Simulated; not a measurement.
Input of the run:

```
crystal:
  lattice:
    - [2.903695, 5.029343, 0.0]
    - [-2.903695, 5.029343, 0.0]
    - [0.0, -3.352895, 4.923673]
  atoms:
    - { symbol: Os, position: [0.0, 0.0, 0.5] }
    - { symbol: Os, position: [0.5, 0.0, 0.5] }
    - { symbol: Os, position: [0.0, 0.5, 0.5] }
    - { symbol: Se, position: [0.2809, 0.2809, 0.8427] }
    - { symbol: Se, position: [0.7191, 0.7191, 0.1573] }
    - { symbol: Pb, position: [0.5, 0.5, 0.5] }
    - { symbol: Pb, position: [0.0, 0.0, 0.0] }
  symmetry: { tolerance: 0.0003 }
kpoints:
  mp_grid: { grid: [7, 7, 7], shift: [0, 0, 0] }
  band_path:
    path:
      - [0.0, 0.0, 0.0]
      - [0.0, 0.0, 0.5]
      - [0.25604558, -0.25604558, 0.5]
      - [0.25604558, -0.48790885, 0.24395442]
      - [0.5, 0.0, 0.0]
      - [0.0, 0.0, 0.0]
      - [0.37197721, -0.37197721, 0.0]
      - [0.25604558, -0.37197721, 0.37197721]
      - [0.0, -0.5, 0.5]
      - [0.0, 0.0, 0.0]
    npoints: 6
magnetization:
  spin_polarized: false
scf:
  occupations: { method: gaussian, width: 0.128 }
  lower_state_search: "off"
  max_iter: 200
hamiltonian:
  pseudopotentials: { kind: paw }
  xc: lda
basis:
  ecutwfc: 420
  fft_grid_basis: typed
output:
  forces: true
  stress: true
  eigenvalues: true
  bader: true
  populations: true
  elf: true
  write_potential: true
  volumetric_format: npy
  dos:
    e_range: [-12, 8]
    de: 0.05
    projected: { site_lists: { Os: [Os], Pb: [Pb], Se: [Se] } }
checkpoint:
  read: saved_state
```

What does the calculation give for the electronic structure? The path is Γ–T–H2–H0–L–Γ–S0–S2–F–Γ.

A metal: bands cross the Fermi level along this path. The last band that the electron count would fill rises to 0.16 eV above the Fermi level at S0, leaving holes there, and the next band dips to 0.34 eV below it at F, holding electrons: an overlap of 0.49 eV. At Γ the nearest levels lie 0.07 eV below and 0.45 eV above the Fermi level.

The structure was built from a prototype or by substitution, so it need not be a known phase. The atoms aren't at rest in this cell (largest force 1.8 eV/Å), so the relaxed material can differ. Spin-orbit coupling is left out, which matters for Pb and Os.

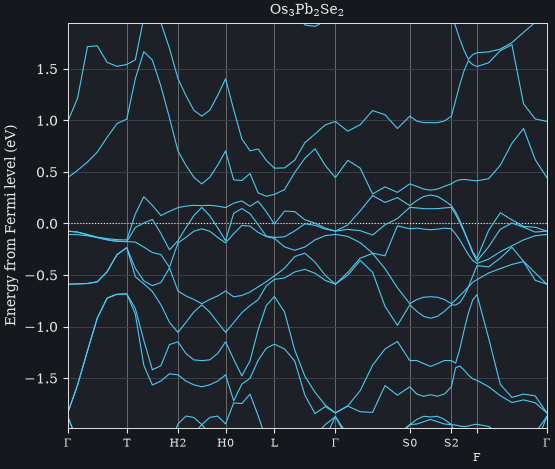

Band structure. Energies are counted from the Fermi level. The path runs straight from each named point to the next. The path has few k points, so lines between them are rough.

The calculation behind this (7 atoms in its input) took 89 s (wall time) on one thread (processor not recorded). The program was a development build.
